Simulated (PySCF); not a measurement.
**What a change does: NMR shielding calculation on CH$_{6}$Al$_{2}$Cl$_{2}$O**

System: CH$_{6}$Al$_{2}$Cl$_{2}$O, SMILES C[O][AlH-]1[Cl+][AlH2-][Cl+]1.
Method of run 1: GIAO PBE0/6-31G NMR shielding, non-relativistic, gas phase (PySCF 2.14.0).

The geometry comes from this level: PBE0-D3(BJ)/def2-SVP. Text and figures count atoms from 1; the logs count them from 0 in places.

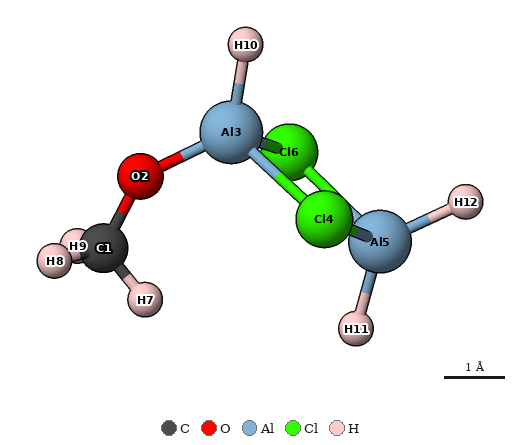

**Figure 1.** The structure (ball-and-stick view, seen at a tilt; atoms are numbered from 1 in the order of the input). Sticks mark near contacts.

The input, run 1:
```
{"job": {"kind": "nmr", "xc": "PBE0", "basis": "6-31G", "pop": true}, "charge": 0, "multiplicity": 1}
C     -2.050679    -0.980386     0.131623
O     -1.722036     0.367941     0.145840
Al    -0.374996     1.381525     0.153779
Cl     1.103142     0.647116     1.780177
Al     2.566676    -0.102161     0.156499
Cl     1.120647     0.679087    -1.470621
H     -1.263256    -1.615355     0.580153
H     -2.978998    -1.152907     0.702495
H     -2.222043    -1.340013    -0.898973
H     -0.491420     2.941770     0.162175
H      2.517619    -1.678647     0.140499
H      3.840363     0.826710     0.173741
```

The first line tells a small driver script what to run in PySCF; the rest is the geometry in Å.

Command:
```bash
OMP_NUM_THREADS=1 python <driver script> task.json out
```

Hardware: 1 CPU thread, shared host.

Output (run 1):
```
coarse grid: 12392 points
cycle   1  E = -1521.4764886261  dE =  4.457e-01  |g| = 7.215e-01  |ddm| = 3.006e+00
cycle   2  E = -1521.1583462336  dE =  3.181e-01  |g| = 1.432e+00  |ddm| = 2.141e+00
cycle   3  E = -1521.5928976682  dE = -4.346e-01  |g| = 1.142e-01  |ddm| = 1.533e+00
cycle   4  E = -1521.5963893824  dE = -3.492e-03  |g| = 4.128e-02  |ddm| = 2.171e-01
cycle   5  E = -1521.5969233454  dE = -5.340e-04  |g| = 4.674e-03  |ddm| = 6.414e-02
cycle   6  E = -1521.5969318743  dE = -8.529e-06  |g| = 7.129e-04  |ddm| = 9.843e-03
final grid: 101920 points
cycle   7  E = -1521.5306954952  dE = -2.538e-06  |g| = 7.839e-03  |ddm| = 1.639e-02
cycle   8  E = -1521.5306796021  dE =  1.589e-05  |g| = 1.213e-02  |ddm| = 1.577e-02
cycle   9  E = -1521.5307083124  dE = -2.871e-05  |g| = 1.122e-03  |ddm| = 9.799e-03
cycle  10  E = -1521.5307086339  dE = -3.214e-07  |g| = 7.828e-05  |ddm| = 1.203e-03
cycle  11  E = -1521.5307086361  dE = -2.242e-09  |g| = 1.697e-05  |ddm| = 1.633e-04
cycle  12  E = -1521.5307086362  dE = -7.299e-11  |g| = 6.611e-06  |ddm| = 3.080e-05
converged SCF energy = -1521.5307086362

GIAO shielding tensors (ppm)
atom      isotropic    diamagn.    paramagn.     s11        s22        s33       span
  0 C      148.883     240.035     -91.151    123.172    127.241    196.236     73.064
  1 O      286.881     401.037    -114.156    210.135    315.646    334.862    124.726
  2 Al     520.177     794.622    -274.445    462.392    486.329    611.810    149.418
  3 Cl     938.421    1150.282    -211.861    779.766    943.177   1092.318    312.552
  4 Al     458.760     795.442    -336.682    404.908    427.659    543.712    138.804
  5 Cl     931.641    1150.313    -218.671    780.954    926.458   1087.512    306.558
  6 H       28.733      28.090       0.643     23.425     28.169     34.605     11.181
  7 H       28.420      27.759       0.660     23.703     25.904     35.652     11.949
  8 H       28.496      27.765       0.731     24.170     26.027     35.290     11.120
  9 H       27.405      28.576      -1.171     23.394     24.114     34.706     11.311
 10 H       27.065      28.222      -1.157     24.073     24.493     32.628      8.556
 11 H       27.145      28.102      -0.956     23.770     24.658     33.007      9.237
```

For run 2 the input was changed thus:
```diff
-"basis": "6-31G"
+"basis": "STO-3G"
```

What does this change do to the results?

The total energy of run 2 is 10718.1 kcal/mol higher, which measures the change of settings and not a stability. The HOMO goes from −8.09 to −4.21 eV. The LUMO goes from −0.86 to 4.44 eV. The dipole moment goes from 1.30 to 0.46 D. Of all shieldings, the largest change is that of Cl6, by +256.4 ppm. The SCF takes 11 iterations against 12. The basis functions go from 82 to 52.

Output (run 2):
```
coarse grid: 12392 points
cycle   1  E = -1504.3716317765  dE = -5.171e-01  |g| = 6.366e-01  |ddm| = 3.882e+00
cycle   2  E = -1504.1132478450  dE =  2.584e-01  |g| = 1.231e+00  |ddm| = 2.533e+00
cycle   3  E = -1504.5213447140  dE = -4.081e-01  |g| = 8.920e-02  |ddm| = 1.740e+00
cycle   4  E = -1504.5243573103  dE = -3.013e-03  |g| = 2.772e-02  |ddm| = 2.103e-01
cycle   5  E = -1504.5246349845  dE = -2.777e-04  |g| = 2.883e-03  |ddm| = 4.663e-02
cycle   6  E = -1504.5246380610  dE = -3.077e-06  |g| = 7.562e-04  |ddm| = 5.964e-03
final grid: 101920 points
cycle   7  E = -1504.4503658582  dE = -1.594e-06  |g| = 4.504e-03  |ddm| = 1.351e-02
cycle   8  E = -1504.4503635385  dE =  2.320e-06  |g| = 5.229e-03  |ddm| = 1.368e-02
cycle   9  E = -1504.4503720810  dE = -8.542e-06  |g| = 2.754e-04  |ddm| = 7.728e-03
cycle  10  E = -1504.4503721072  dE = -2.622e-08  |g| = 1.316e-05  |ddm| = 4.275e-04
cycle  11  E = -1504.4503721073  dE = -6.980e-11  |g| = 4.949e-06  |ddm| = 3.544e-05
converged SCF energy = -1504.4503721073

GIAO shielding tensors (ppm)
atom      isotropic    diamagn.    paramagn.     s11        s22        s33       span
  0 C      187.703     246.327     -58.624    165.131    167.881    230.095     64.964
  1 O      390.985     377.957      13.028    278.935    438.672    455.349    176.414
  2 Al     501.281     782.166    -280.886    455.255    456.707    591.881    136.626
  3 Cl    1191.425    1133.137      58.288   1124.667   1207.240   1242.368    117.701
  4 Al     436.247     781.521    -345.274    381.599    424.453    502.690    121.091
  5 Cl    1188.043    1133.566      54.476   1124.107   1199.697   1240.324    116.217
  6 H       30.886      33.292      -2.406     26.099     30.936     35.623      9.524
  7 H       30.441      28.464       1.976     26.298     26.835     38.188     11.890
  8 H       30.612      30.598       0.014     26.302     28.166     37.369     11.067
  9 H       29.855      30.709      -0.854     26.347     26.636     36.581     10.234
 10 H       29.968      31.572      -1.605     27.228     27.379     35.295      8.066
 11 H       29.958      29.905       0.054     26.666     27.505     35.704      9.038
```

The two runs side by side:

| quantity | run 1 | run 2 |
| --- | --- | --- |
| outcome | converged | converged |
| total energy (hartree) | −1521.530709 | −1504.450372 |
| HOMO (eV) | −8.09 | −4.21 |
| LUMO (eV) | −0.86 | 4.44 |
| dipole moment (D) | 1.30 | 0.46 |
| shielding of C1 (ppm) | 148.9 | 187.7 |
| shielding of O2 (ppm) | 286.9 | 391.0 |
| shielding of Al3 (ppm) | 520.2 | 501.3 |
| shielding of Cl4 (ppm) | 938.4 | 1191.4 |
| shielding of Al5 (ppm) | 458.8 | 436.2 |
| shielding of Cl6 (ppm) | 931.6 | 1188.0 |
| shielding of H11 (ppm) | 27.1 | 30.0 |
| SCF iterations | 12 | 11 |
| basis functions | 82 | 52 |
| wall time (shared host) | 7.9 s | 4 s |

Hardware for the timed runs behind this: one thread of Arm Neoverse V2. The machines were shared with other jobs.
